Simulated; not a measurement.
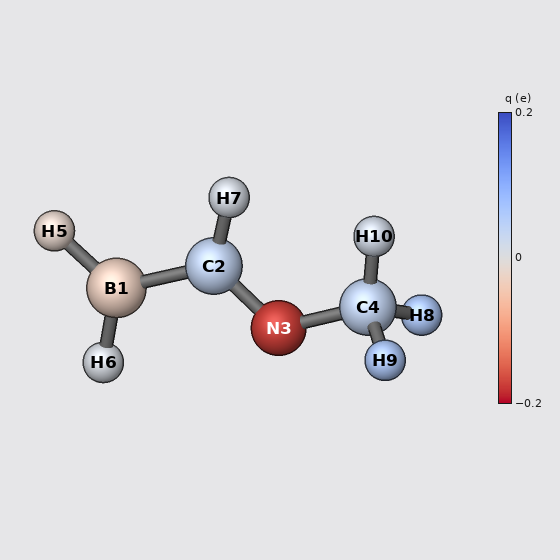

Atoms are coloured by their Mulliken charges. The geometry was computed by an optimisation with PBE-D4/def2-SVP. No frequency run is at hand to confirm it as a minimum. Properties computed with RKS PBE-D4/def2-SVP.

Question: Which atom carries the highest charge (most positive or least negative)?

Answer: H8, H9 (0.06 e).

Question: And the lowest?

Answer: N3 (−0.17 e).

List the Mulliken charges.

```tsv
atom	value (e)
B1	−0.03
C2	0.04
N3	−0.17
C4	0.03
H5	−0.02
H6	0.01
H7	0.01
H8	0.06
H9	0.06
H10	0.01
```

Mulliken values depend strongly on the basis set and can even reverse the polarity of a bond.

The run behind this (10 atoms in its input) took 12 s (wall time) on 2 threads of AMD EPYC 7B13. The host was shared, so the time is rough. The program was a development build.
